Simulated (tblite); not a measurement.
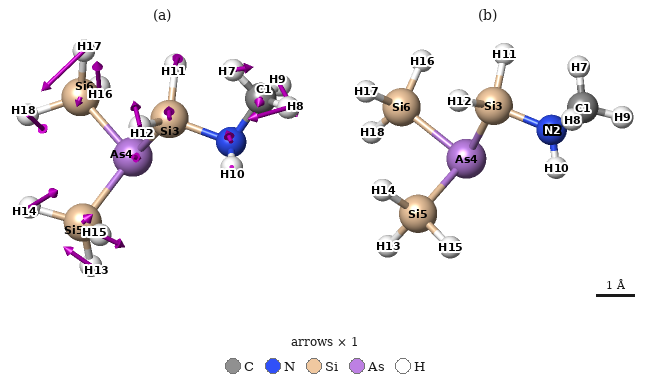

The structure of CH12AsNSi3 before (left) and after (right) a relaxation, at one scale. The purple arrows give the displacements, at their true length.

Style: ball-and-stick. Shown from a free direction.

The calculation used tblite, GFN2-xTB geometry optimisation, gas phase. 

**Summarise the run.**

After 271 geometry steps the energy has fallen by 0.895 eV. The atom that moves furthest after the best rigid fit is H17 (1.59 Å). Largest moves by element: H 1.59 Å, Si 0.55 Å, N 0.45 Å, C 0.38 Å, As 0.34 Å. Near-neighbour distances that change, for instance: N2–Si3 1.774 → 1.720 Å, N2–H10 1.053 → 1.010 Å, C1–N2 1.468 → 1.440 Å, Si3–H12 1.459 → 1.485 Å. Among the angles between lasting bonds that change: C1–N2–Si3 105.8° → 122.5°, Si3–As4–Si6 107.3° → 95.8°, Si5–As4–Si6 108.4° → 97.4°. Among other motions, groups turn about As4–Si6 by about 60°, As4–Si5 by about 45°.

Cost: the GFN2-xTB geometry optimisation behind this (18 atoms in its input) needed 4.3 s (wall time) on one thread of Arm Neoverse N1, with a peak memory of 0.18 GiB. The host was shared with other jobs, which can slow a run.
